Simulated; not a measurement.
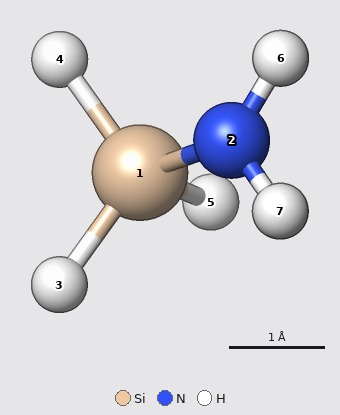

Fig. 1: The input geometry (ball-and-stick view, seen at a tilt; atoms are numbered from 1 in the order of the input). Bond lengths as drawn: H–N 1.01 Å, H–Si 1.49 Å and N–Si 1.72 Å.

**SiNH₅: geometry relaxation**

- system: SiNH₅, SMILES [SiH3]N
- method: SVWN5/def2-TZVP, RKS

The geometry comes from this level: PBE0-D4/def2-TZVP. Figures and captions count atoms from 1; the log counts them from 0 in places.

## The input
```yaml
crystal:
  periodic: [false, false, false]
  atoms:
    - symbol: Si
      position_ang: [-0.413010, -0.292700, -0.422350]
    - symbol: "N"
      position_ang: [0.611760, 0.348670, 0.801280]
    - symbol: H
      position_ang: [-0.018320, -1.706330, -0.653330]
    - symbol: H
      position_ang: [-1.813170, -0.217090, 0.068940]
    - symbol: H
      position_ang: [-0.367930, 0.402730, -1.743970]
    - symbol: H
      position_ang: [0.391580, 1.238230, 1.219480]
    - symbol: H
      position_ang: [1.609100, 0.226510, 0.729930]
basis:
  gaussian: {orbitals: def2-TZVP}
hamiltonian: {xc: {name: SVWN5}}
relax: {f_tol: 0.002}
output: {orbitals: {seedname: orbitals}}
```

Launch command:
```bash
dft run input.yaml --threads 1 --pin off --max-ram 3480MiB --events-out events.jsonl --progress --plain --runs-dir runs
```

## The program's output
```
The last accepted step is kept in runs//last_step.txt (removed where the run ends without a failure and the disk answers)
Functional definition: SVWN5
  name "SVWN5"
  exchange = slater_x
  correlation = vwn5_c
627 factors; their error is unknown
mean field evaluation 1: about -9395.9821 eV, gradient 7.1e1 eV
mean field evaluation 2: about -9361.9936 eV, gradient 1.3e2 eV
mean field evaluation 4: about -9405.4456 eV, gradient 4.4e0 eV
mean field evaluation 8: about -9405.5071 eV, gradient 2.0e-1 eV
mean field evaluation 16: about -9405.5072 eV, gradient 1.3e-5 eV
mean field -9405.50715676 eV, -345.6460127293 hartree, gradient 1.3e-5 eV, S^2 0.000000; 0 other end points of the search recorded, 0 dependent functions left out
the calculation of the forces begins
reference -9405.50719023 eV, -345.6460139593 hartree; 13, 13 occupied and 85, 85 virtual orbitals, 627 factors
relax step   1: F+E_penalty+E_count = -9405.50715676 eV  Δ(F+E_penalty+E_count) = +0.000e0 eV  max|allowed force component| = 4.621e-1 eV/Å  Δτ_max = 0.0000 Å  (25 SCF iters, accepted)
these checks for a lower state are left out or cut short: starts, cluster_reference, orbital_swaps, neighbouring_geometries, increment
627 factors; their error is unknown
mean field -9405.51450652 eV, -345.6462828279 hartree, gradient 1.3e-5 eV, S^2 0.000000; 0 other end points of the search recorded, 0 dependent functions left out
the calculation of the forces begins
reference -9405.51454004 eV, -345.6462840596 hartree; 13, 13 occupied and 85, 85 virtual orbitals, 627 factors
relax step   2: F+E_penalty+E_count = -9405.51450652 eV  Δ(F+E_penalty+E_count) = -7.350e-3 eV  max|allowed force component| = 1.263e-1 eV/Å  Δτ_max = 0.0112 Å  (27 SCF iters, accepted)
these checks for a lower state are left out or cut short: starts, cluster_reference, orbital_swaps, neighbouring_geometries, increment
627 factors; their error is unknown
mean field -9405.51523552 eV, -345.6463096181 hartree, gradient 1.3e-5 eV, S^2 0.000000; 0 other end points of the search recorded, 0 dependent functions left out
the calculation of the forces begins
reference -9405.51526904 eV, -345.6463108500 hartree; 13, 13 occupied and 85, 85 virtual orbitals, 627 factors
relax step   3: F+E_penalty+E_count = -9405.51523552 eV  Δ(F+E_penalty+E_count) = -7.290e-4 eV  max|allowed force component| = 3.592e-2 eV/Å  Δτ_max = 0.0055 Å  (27 SCF iters, accepted)
these checks for a lower state are left out or cut short: starts, cluster_reference, orbital_swaps, neighbouring_geometries, increment
627 factors; their error is unknown
mean field evaluation 32: about -9405.5251 eV, gradient 2.0e-3 eV
mean field -9405.51536546 eV, -345.6463143933 hartree, gradient 1.2e-5 eV, S^2 0.000000; 0 other end points of the search recorded, 0 dependent functions left out
the calculation of the forces begins
reference -9405.51539898 eV, -345.6463156251 hartree; 13, 13 occupied and 85, 85 virtual orbitals, 627 factors
relax step   4: F+E_penalty+E_count = -9405.51536546 eV  Δ(F+E_penalty+E_count) = -1.299e-4 eV  max|allowed force component| = 1.084e-2 eV/Å  Δτ_max = 0.0116 Å  (28 SCF iters, accepted)
these checks for a lower state are left out or cut short: starts, cluster_reference, orbital_swaps, neighbouring_geometries, increment
627 factors; their error is unknown
mean field -9405.51535509 eV, -345.6463140122 hartree, gradient 1.3e-5 eV, S^2 0.000000; 0 other end points of the search recorded, 0 dependent functions left out
the calculation of the forces begins
reference -9405.51538860 eV, -345.6463152436 hartree; 13, 13 occupied and 85, 85 virtual orbitals, 627 factors
relax step   5: F+E_penalty+E_count = -9405.51535509 eV  Δ(F+E_penalty+E_count) = +1.037e-5 eV  max|allowed force component| = 1.701e-2 eV/Å  Δτ_max = 0.0020 Å  (20 SCF iters, rejected (line search))
these checks for a lower state are left out or cut short: starts, cluster_reference, orbital_swaps, neighbouring_geometries, increment
627 factors; their error is unknown
mean field -9405.51537817 eV, -345.6463148606 hartree, gradient 2.1e-5 eV, S^2 0.000000; 0 other end points of the search recorded, 0 dependent functions left out
the calculation of the forces begins
reference -9405.51541169 eV, -345.6463160923 hartree; 13, 13 occupied and 85, 85 virtual orbitals, 627 factors
relax step   6: F+E_penalty+E_count = -9405.51537817 eV  Δ(F+E_penalty+E_count) = -1.272e-5 eV  max|allowed force component| = 3.483e-3 eV/Å  Δτ_max = 0.0010 Å  (19 SCF iters, accepted)
these checks for a lower state are left out or cut short: starts, cluster_reference, orbital_swaps, neighbouring_geometries, increment
627 factors; their error is unknown
mean field -9405.51538175 eV, -345.6463149921 hartree, gradient 1.1e-5 eV, S^2 0.000000; 0 other end points of the search recorded, 0 dependent functions left out
the calculation of the forces begins
reference -9405.51541527 eV, -345.6463162237 hartree; 13, 13 occupied and 85, 85 virtual orbitals, 627 factors
relax step   7: F+E_penalty+E_count = -9405.51538175 eV  Δ(F+E_penalty+E_count) = -3.578e-6 eV  max|allowed force component| = 3.984e-4 eV/Å  Δτ_max = 0.0014 Å  (21 SCF iters, accepted)
627 factors; their error is unknown
mean field evaluation 64: about -9405.5252 eV, gradient 4.6e-2 eV
```

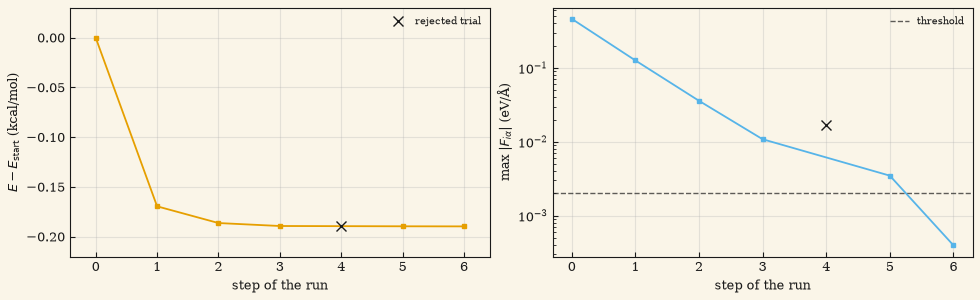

Fig. 2: Progress of the relaxation, step by step (the first geometry is step 0 here and step 1 in the log).

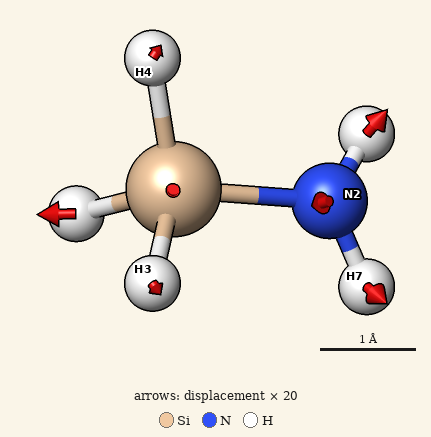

Fig. 3: The starting structure with the displacements as red arrows, magnified 20 times (ball-and-stick view, seen at a tilt). The two geometries are laid on each other by the best rigid fit. After 6 geometry steps the energy has fallen by 0.19 kcal/mol. Largest force component: 0.46 eV/Å at the start, 0.0004 eV/Å at the end. The line search rejected the trial step at point 4 (counted from 0) and went back. H5 moves most after the best rigid fit: 0.021 Å. Largest moves by element: H 0.021 Å, N 0.015 Å, Si 0.007 Å. Among the contacts that change: N2–H6 1.007 → 1.017 Å, Si1–H3 1.486 → 1.495 Å, Si1–N2 1.720 → 1.713 Å. (Atoms are counted from 1 in the order of the input.)

```
mean field -9405.51538175 eV, -345.6463149921 hartree, gradient 1.2e-5 eV, S^2 0.000000; 1 other end points of the search recorded, 0 dependent functions left out
the calculation of the forces begins
reference -9405.51541527 eV, -345.6463162237 hartree; 13, 13 occupied and 85, 85 virtual orbitals, 627 factors
Total energy: -9405.51541527 eV, -345.6463162237 hartree
Atom 0 at    -0.410132    -0.287676    -0.425676 Å, force    -0.000078     0.000113    -0.000398 eV/Å
Atom 1 at     0.612774     0.356140     0.788086 Å, force     0.000294     0.000165     0.000325 eV/Å
Atom 2 at    -0.011790    -1.711128    -0.650772 Å, force    -0.000013    -0.000172    -0.000076 eV/Å
Atom 3 at    -1.816781    -0.212991     0.075651 Å, force    -0.000173    -0.000016    -0.000003 eV/Å
Atom 4 at    -0.377260     0.400383    -1.762973 Å, force     0.000009    -0.000108     0.000231 eV/Å
Atom 5 at     0.384204     1.240247     1.236269 Å, force    -0.000085     0.000049    -0.000016 eV/Å
Atom 6 at     1.618995     0.215047     0.739395 Å, force     0.000046    -0.000032    -0.000063 eV/Å
Dipole moment:     0.203604     0.200821     0.091640 e Å
```

## Trajectory as extended XYZ (Å, eV, eV/Å), 7 frames, from step=1 to step=7
```
7
Properties=species:S:1:pos:R:3:forces:R:3 step=1 energy=-9405.50716
Si   -0.4130   -0.2927   -0.4224    0.1881   0.1331   0.1944
N     0.6118    0.3487    0.8013   -0.4031  -0.3619  -0.2562
H    -0.0183   -1.7063   -0.6533    0.0430  -0.1518  -0.0153
H    -1.8132   -0.2171    0.0689   -0.1461   0.0052   0.0608
H    -0.3679    0.4027   -1.7440   -0.0040   0.0698  -0.1543
H     0.3916    1.2382    1.2195   -0.1399   0.4030   0.2063
H     1.6091    0.2265    0.7299    0.4621  -0.0973  -0.0357
7
Properties=species:S:1:pos:R:3:forces:R:3 step=2 energy=-9405.51451
Si   -0.4117   -0.2901   -0.4244    0.0874   0.0553   0.1034
N     0.6115    0.3499    0.7981   -0.1263  -0.0983  -0.1115
H    -0.0155   -1.7107   -0.6514    0.0144  -0.0436  -0.0092
H    -1.8165   -0.2163    0.0733   -0.0442   0.0051   0.0144
H    -0.3708    0.4045   -1.7547   -0.0047   0.0167  -0.0463
H     0.3866    1.2423    1.2268   -0.0306   0.0883   0.0517
H     1.6163    0.2205    0.7323    0.1041  -0.0235  -0.0025
7
Properties=species:S:1:pos:R:3:forces:R:3 step=3 energy=-9405.51524
Si   -0.4106   -0.2889   -0.4242    0.0195   0.0108   0.0263
N     0.6115    0.3510    0.7956   -0.0160  -0.0019  -0.0359
H    -0.0125   -1.7120   -0.6517   -0.0012   0.0014   0.0005
H    -1.8180   -0.2139    0.0749    0.0015  -0.0009  -0.0006
H    -0.3736    0.4033   -1.7593   -0.0008  -0.0009  -0.0001
H     0.3846    1.2428    1.2305    0.0054  -0.0100   0.0021
H     1.6186    0.2177    0.7341   -0.0084   0.0016   0.0078
7
Properties=species:S:1:pos:R:3:forces:R:3 step=4 energy=-9405.51536
Si   -0.4106   -0.2880   -0.4261    0.0107   0.0108   0.0042
N     0.6131    0.3575    0.7862   -0.0001  -0.0025   0.0049
H    -0.0117   -1.7113   -0.6509   -0.0006  -0.0015   0.0006
H    -1.8170   -0.2129    0.0756   -0.0011  -0.0011   0.0008
H    -0.3777    0.4000   -1.7632   -0.0022  -0.0014  -0.0025
H     0.3846    1.2400    1.2375   -0.0039  -0.0018  -0.0038
H     1.6193    0.2147    0.7408   -0.0029  -0.0026  -0.0042
7
Properties=species:S:1:pos:R:3:forces:R:3 step=5 energy=-9405.51535 accepted=F
Si   -0.4099   -0.2872   -0.4260    0.0010  -0.0013   0.0054
N     0.6133    0.3571    0.7874   -0.0170  -0.0146  -0.0123
H    -0.0113   -1.7107   -0.6502   -0.0003  -0.0010  -0.0015
H    -1.8162   -0.2125    0.0762   -0.0016   0.0000  -0.0010
H    -0.3777    0.4001   -1.7635    0.0005   0.0010  -0.0009
H     0.3827    1.2398    1.2368    0.0121   0.0051   0.0037
H     1.6190    0.2135    0.7393    0.0053   0.0108   0.0065
7
Properties=species:S:1:pos:R:3:forces:R:3 step=6 energy=-9405.51538
Si   -0.4101   -0.2875   -0.4259   -0.0015  -0.0014  -0.0010
N     0.6131    0.3570    0.7870    0.0007  -0.0008   0.0035
H    -0.0118   -1.7111   -0.6508    0.0003   0.0010   0.0005
H    -1.8168   -0.2130    0.0756    0.0011   0.0004   0.0002
H    -0.3779    0.3999   -1.7635    0.0002   0.0005  -0.0006
H     0.3844    1.2400    1.2372   -0.0017   0.0012  -0.0007
H     1.6191    0.2147    0.7404    0.0009  -0.0010  -0.0018
7
Properties=species:S:1:pos:R:3:forces:R:3 step=7 energy=-9405.51538
Si   -0.4101   -0.2877   -0.4257   -0.0001   0.0001  -0.0004
N     0.6128    0.3561    0.7881    0.0003   0.0002   0.0003
H    -0.0118   -1.7111   -0.6508    0.0000  -0.0002  -0.0001
H    -1.8168   -0.2130    0.0757   -0.0002   0.0000   0.0000
H    -0.3773    0.4004   -1.7630    0.0000  -0.0001   0.0002
H     0.3842    1.2402    1.2363   -0.0001   0.0000   0.0000
H     1.6190    0.2150    0.7394    0.0000   0.0000  -0.0001
```

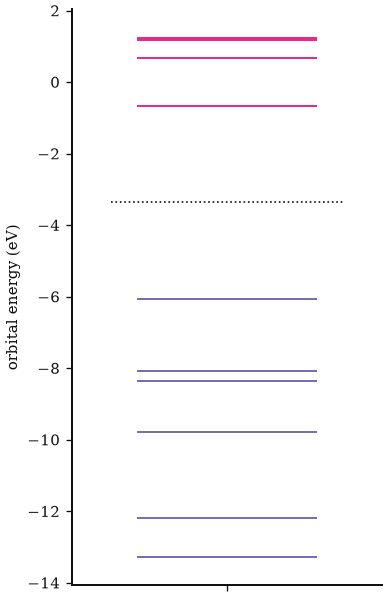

Fig. 4: Orbital energies near the frontier; the dotted line parts filled from empty levels, and levels within 0.02 eV of each other stand side by side. Highest filled −6.08 eV, lowest empty −0.66 eV, 5.42 eV apart.

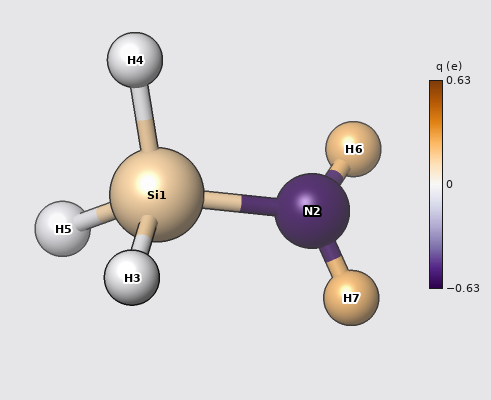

Fig. 5: Mulliken charges, as the colour of each atom (ball-and-stick view, seen at a tilt; atoms are numbered from 1 in the order of the input). By element: Si +0.16, N −0.60 and H −0.04 to +0.25 e.

## Results in brief

```json
{"quantity": "outcome", "value": "converged"}
{"quantity": "total energy", "value": "−345.646316 hartree"}
{"quantity": "basis functions", "value": "98"}
{"quantity": "largest force", "value": "0.000 eV/Å"}
{"quantity": "SCF solution under orbital rotations", "value": "stable"}
{"quantity": "HOMO", "value": "−6.08 eV"}
{"quantity": "LUMO", "value": "−0.66 eV"}
{"quantity": "dipole moment", "value": "1.44 D"}
{"quantity": "hardware", "value": "1 thread of AMD EPYC (Zen 3), 32 GiB of memory available, shared host"}
{"quantity": "wall time", "value": "8.7 s"}
{"quantity": "peak memory", "value": "0.15 GiB"}
```
